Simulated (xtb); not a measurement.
C2H5NSSi: energy and gradient calculation

System: C2H5NSSi.
Method: GFN-FF (xtb 6.7.1).

The geometry comes from this level: GFN2-xTB.

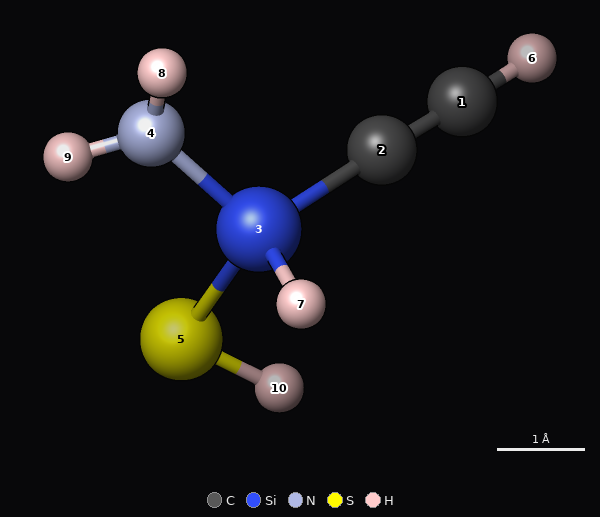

**Figure 1.** The structure as given in the input (ball-and-stick view, seen at a tilt; atoms are numbered from 1 in the order of the input).

Summary

| quantity | value |
| --- | --- |
| outcome | converged |
| total energy | −1.542968 hartree |
| dispersion energy | −0.005290 hartree |
| largest force | 2.609 eV/Å |
| dipole moment | 1.30 D |
| hardware | 1 thread of Intel Xeon (Sapphire Rapids), 192 GiB of memory available, shared host |
| peak memory | 0.07 GiB |

Input (geom.xyz)
```
10
C2H5NSSi
C     -1.11668000     2.21356000     0.47759000
C     -0.49693000     1.18848000     0.37803000
Si     0.49775000    -0.35739000     0.17113000
N     -0.55308000    -1.70556000     0.22518000
S      1.29904000    -0.43556000    -1.83684000
H     -1.67033000     3.10312000     0.57254000
H      1.63475000    -0.32984000     1.09410000
H     -1.04185000    -1.94309000     1.07011000
H     -0.36228000    -2.51971000    -0.33412000
H      1.80962000     0.78600000    -1.81771000
```

Command:
```bash
xtb geom.xyz --gfnff --grad > xtb.out 2> xtb.err
```

Log
```
* xtb version 6.7.1
   ID    Z sym.   atoms
    1    6 C      1, 2
    2   14 Si     3
    3    7 N      4
    4   16 S      5
    5    1 H      6-10

           -------------------------------------------------
          |                Calculation Setup                |
           -------------------------------------------------

          program call               : xtb geom.xyz --gfnff --grad
          coordinate file            : geom.xyz
          omp threads                :                     1

          ==================== Thresholds ====================
          CN  :   150.00000
          rep :   500.00000
          disp:  2500.00000
          HB1 :   250.00000
          HB2 :   450.00000

          Pauling EN used:
          Z : 1  EN :  2.20
          Z : 6  EN :  2.55
          Z : 7  EN :  3.04
          Z :14  EN :  1.90
          Z :16  EN :  2.58
          electric field strengths (au): 0.000

           -------------------------------------------------
          |           Force Field Initialization            |
           -------------------------------------------------

          distances ...
          ----------------------------------------
          generating topology and atomic info file ...
          pair mat ...
          computing topology distances matrix with Floyd-Warshall algo ...
          making topology EEQ charges ...
          #fragments for EEQ constrain: 1
          ----------------------------------------
          generating topology and atomic info file ...
          pair mat ...
          computing topology distances matrix with Floyd-Warshall algo ...
          making topology EEQ charges ...
          #fragments for EEQ constrain: 1
          rings ...
          # BATM   42
          # H in HB   5

  atom   neighbors  erfCN metchar sp-hybrid imet pi  qest     coordinates
    1  C       2    1.92   0.00         1    0    1  -0.047   -2.110219    4.183022    0.902514
    2  C       2    1.92   0.00         1    0    1  -0.047   -0.939062    2.245902    0.714373
    3  Si      4    3.47   0.02         3    0    0   0.208    0.940611   -0.675369    0.323389
    4  N       3    2.79   0.00         3    0    0  -0.342   -1.045170   -3.223041    0.425529
    5  S       2    1.91   0.00         3    0    0  -0.165    2.454830   -0.823089   -3.471125
    6  H       1    0.98   0.00         0    0    0   0.051   -3.156466    5.864047    1.081944
    7  H       1    0.96   0.01         0    0    0  -0.000    3.089230   -0.623307    2.067549
    8  H       1    0.98   0.00         0    0    0   0.135   -1.968811   -3.671908    2.022215
    9  H       1    0.98   0.00         0    0    0   0.135   -0.684610   -4.761562   -0.631395
   10  H       1    0.98   0.00         0    0    0   0.073    3.419686    1.485325   -3.434974

          #atoms :   10
          #bonds :   9
          #angl  :   12
          #tors  :   10
          #nmol  :   1
          #optfrag :   1
           -------------------------------------------------
          |                   G F N - F F                   |
          |          A general generic force-field          |
          |                  Version 1.0.3                  |
           -------------------------------------------------
          Number of HB bonds (bound hydrogen)     222
          Number of HB bonds (unbound hydrogen)   78
          Number of XB bonds                      0

 E+G (total)                   0 d,  0 h,  0 min,  0.000 sec
 distance/D3 list               ...        0 min,  0.000 sec (  0.856%)
 non bonded repulsion           ...        0 min,  0.000 sec ( 11.366%)
 dCN                            ...        0 min,  0.000 sec (  3.107%)
 EEQ energy and q               ...        0 min,  0.000 sec (  9.694%)
 D3                             ...        0 min,  0.000 sec ( 11.053%)
 EEQ gradient                   ...        0 min,  0.000 sec (  2.513%)
 bonds                          ...        0 min,  0.000 sec (  9.768%)
 bend and torsion               ...        0 min,  0.000 sec ( 12.592%)
 bonded ATM                     ...        0 min,  0.000 sec (  5.822%)
 HB/XB (incl list setup)        ...        0 min,  0.000 sec ( 27.283%)

         :::::::::::::::::::::::::::::::::::::::::::::::::::::
         ::                     SUMMARY                     ::
         :::::::::::::::::::::::::::::::::::::::::::::::::::::
         :: total energy              -1.542967961126 Eh    ::
         :: gradient norm              0.072475535236 Eh/a0 ::
         ::.................................................::
         :: bond energy               -1.607195620970 Eh    ::
         :: angle energy               0.015834754506 Eh    ::
         :: torsion energy             0.001161149369 Eh    ::
         :: repulsion energy           0.084032647678 Eh    ::
         :: electrostat energy        -0.032008086316 Eh    ::
         :: dispersion energy         -0.005289514234 Eh    ::
         :: HB energy                 -0.000000250868 Eh    ::
         :: XB energy                  0.000000000000 Eh    ::
         :: bonded atm energy          0.000496959710 Eh    ::
         :: external energy            0.000000000000 Eh    ::
         :: add. restraining           0.000000000000 Eh    ::
         :: total charge               0.000000000000 e     ::
         :::::::::::::::::::::::::::::::::::::::::::::::::::::

           -------------------------------------------------
          |                Property Printout                |
           -------------------------------------------------

molecular dipole:
                 x           y           z       tot (Debye)
 q only:        0.010       0.103       0.500       1.299

           -------------------------------------------------
          | TOTAL ENERGY               -1.542967961126 Eh   |
          | GRADIENT NORM               0.072475535236 Eh/α |
           -------------------------------------------------
########################################################################
[WARNING] Runtime exception occurred
-1- gfnff_setup: Could not read topology file.
########################################################################

------------------------------------------------------------------------
------------------------------------------------------------------------
 total:
 *  cpu-time:     0 d,  0 h,  0 min,  0.003 sec
 * ratio c/w:     0.999 speedup
 SCF:
 *  cpu-time:     0 d,  0 h,  0 min,  0.000 sec
 * ratio c/w:     0.994 speedup
```
